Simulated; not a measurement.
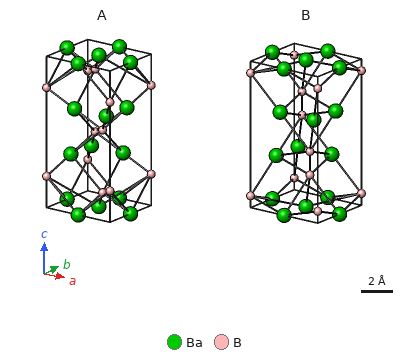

Two geometries of a crystal of Ba3B2 (a generated structure, set up in R-3m) (coarse preliminary run), drawn at one scale. One is the start of a relaxation, the other its converged end. Style: ball-and-stick. Shown: the conventional cell (3 times the calculation's cell), slightly off an axis. Lengths and directions refer to the drawn axes.

The calculation used DFT PBE, scalar-relativistic, plane waves, PAW. Set-up: plane-wave cutoff 420 eV; k-point mesh 3 × 3 × 3; occupations gaussian; smearing width 0.1 eV; no spin polarisation; cell and atoms relaxed; force threshold 0.04 eV/Å; at most 70 steps.

### Which of the two is the end point?

Structure B is the relaxed one. The largest moves relative to the cell, 1.24 Å, are those of B atoms. Ba stays in place. The drawn cell changes as follows: a = b 6.956 → 7.371 Å (+6.0 %), c 10.136 → 9.806 Å (−3.3 %); the volume changes by +8.6 %. Among the contacts that change: B–B 4.193 → 1.576 Å, B–Ba 2.383 → 3.268 Å, B–Ba 4.061 → 3.769 Å, Ba–Ba 3.478 → 3.686 Å. New bonds form, among them: B–B (4.19 → 1.58 Å). Among the angles between lasting bonds that change: Ba–B–Ba 93.8° → 68.6°. The space group stays R-3m (No. 166). Over 10 accepted moves (11 points after the start) the energy falls by 1276 meV per atom. Largest force component: 3.1 eV/Å at the start, 0.013 eV/Å at the end. Pressure: 11.50 GPa at the start and 0.04 GPa at the end. The SCF was repeated once at an unchanged geometry on a basis and grid sized afresh for the cell, which shifted the energy by 0.7 meV per atom at most. Cost: 16 s on 1 thread of AMD EPYC 7B13 (Zen 3), with other jobs on the host, peak memory 0.43 GiB.

Limits of the set-up: the k-point mesh is coarse for a cell with partly filled bands.
